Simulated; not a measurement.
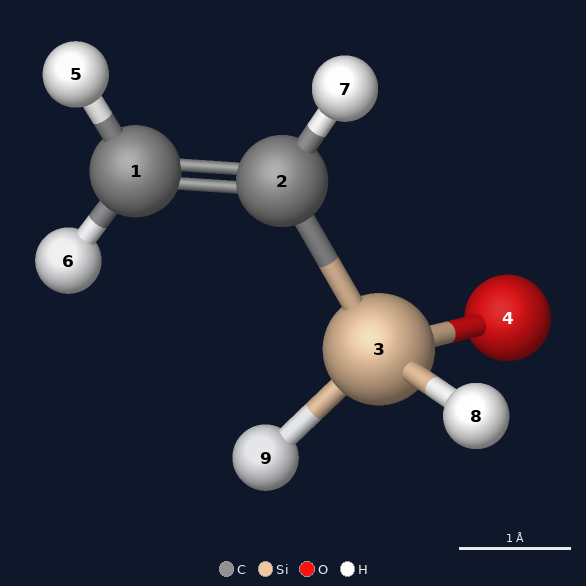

State: neutral, doublet. The geometry was computed by an optimisation with PBE0-D4/def2-TZVP.

Estimate the angles C2–C1–H5, C2–C1–H6, C1–C2–Si3, C1–C2–H7, Si3–C2–H7, C2–Si3–O4, C2–Si3–H8, C2–Si3–H9, O4–Si3–H8, O4–Si3–H9.

```
    angle  degrees
 C2–C1–H5    122.4
 C2–C1–H6    121.6
C1–C2–Si3    120.8
 C1–C2–H7    119.1
Si3–C2–H7    120.1
C2–Si3–O4    114.2
C2–Si3–H8    112.9
C2–Si3–H9    108.2
O4–Si3–H8     98.0
O4–Si3–H9    112.8
```

Time and hardware: the PBE0-D4/def2-TZVP relaxation behind this (9 atoms in its input) needed 1.7 min of wall time on 4 threads of Arm Neoverse V1. The host was shared, and the program was a development build.
